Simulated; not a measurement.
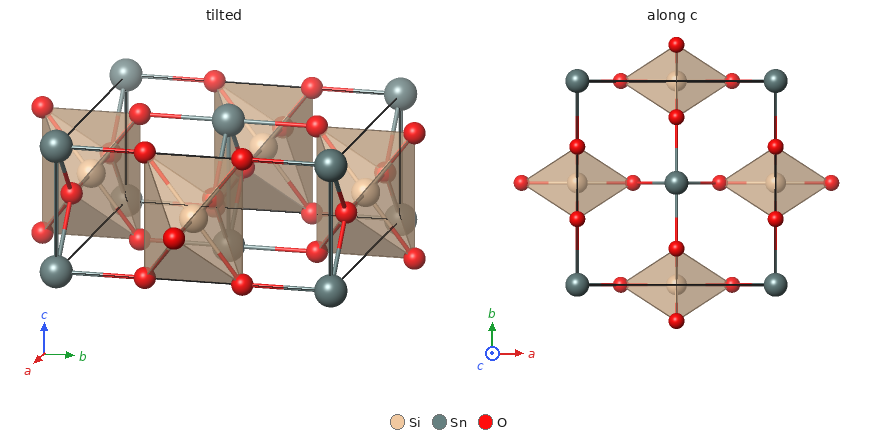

Polyhedral drawing of the structure, looking slightly off an axis and along the c axis. The frame is the conventional unit cell; atoms at its boundary are shown with their periodic copies. A few atoms beyond the faces are included.

SiSnO$_{4}$, space group Cmmm (No. 65), a = 6.250 Å, b = 6.422 Å, c = 2.945 Å, α = 90.00°, β = 90.00°, γ = 90.00°. The structure was taken from a structure type filled with these elements by a generator (whether the compound takes this form wasn't checked). Earlier steps of the study may have refined or changed the cell and positions. It was run through an electronic-structure code as a DFT input.

This one geometry was computed with an electronic-structure code (DFT, plane waves, PAW) at five levels of theory: r2SCAN, PBE with spin-orbit coupling, PBE0, PBE and HSE06. It was relaxed beforehand with r2SCAN.

Which level gives the highest pressure at this volume, and what does that say about its equilibrium volume?

Answer. Highest: PBE with spin-orbit coupling (8.5 GPa) and PBE (8.6 GPa), which points to the largest equilibrium volume. Lowest, with the smallest volume: PBE0 (-1.8 GPa) and HSE06 (-1.7 GPa). Levels within 0.5 GPa of each other can't be told apart.

How does the band gap change with the level of theory?

Answer. PBE: a gap of 2.28 eV, direct; PBE with spin-orbit coupling: a gap of 2.29 eV, direct; r2SCAN: a gap of 3.02 eV, direct; HSE06: a gap of 4.15 eV, direct; PBE0: a gap of 4.89 eV, direct.

Collect the results in a table.

Answer.
| level | cutoff (eV) | k-mesh of the run's cell | gap (eV) | pressure (GPa) |
| --- | --- | --- | --- | --- |
| r2SCAN | 500 | 6×6×8 | 3.02 | 0.0 |
| PBE with spin-orbit coupling | 420 | 6×6×8 | 2.29 | 8.5 |
| PBE0 | 420 | 4×4×6 | 4.89 | -1.8 |
| PBE | 420 | 6×6×8 | 2.28 | 8.6 |
| HSE06 | 420 | 4×4×6 | 4.15 | -1.7 |

Gaps are taken on the k-mesh, the band path or extra points of each run.

Time and hardware: 5 timed runs behind this (inputs of 6 atoms) needed 3.3 s to 1.8 min of wall time each (median 42 s), on 2 threads of AMD EPYC 7R13 (Zen 3), plus one NVIDIA H100 GPU for 3 of the runs. For example: PBE band structure, 3.3 s on 2 threads; r2SCAN single point, 5.5 s on 2 threads; PBE0 single point, 42 s on one NVIDIA H100 GPU, with 2 threads; HSE06 single point, 1.8 min on one NVIDIA H100 GPU, with 2 threads. Each time covers all that its run computed. The hosts were shared with other jobs. The program was a development build.
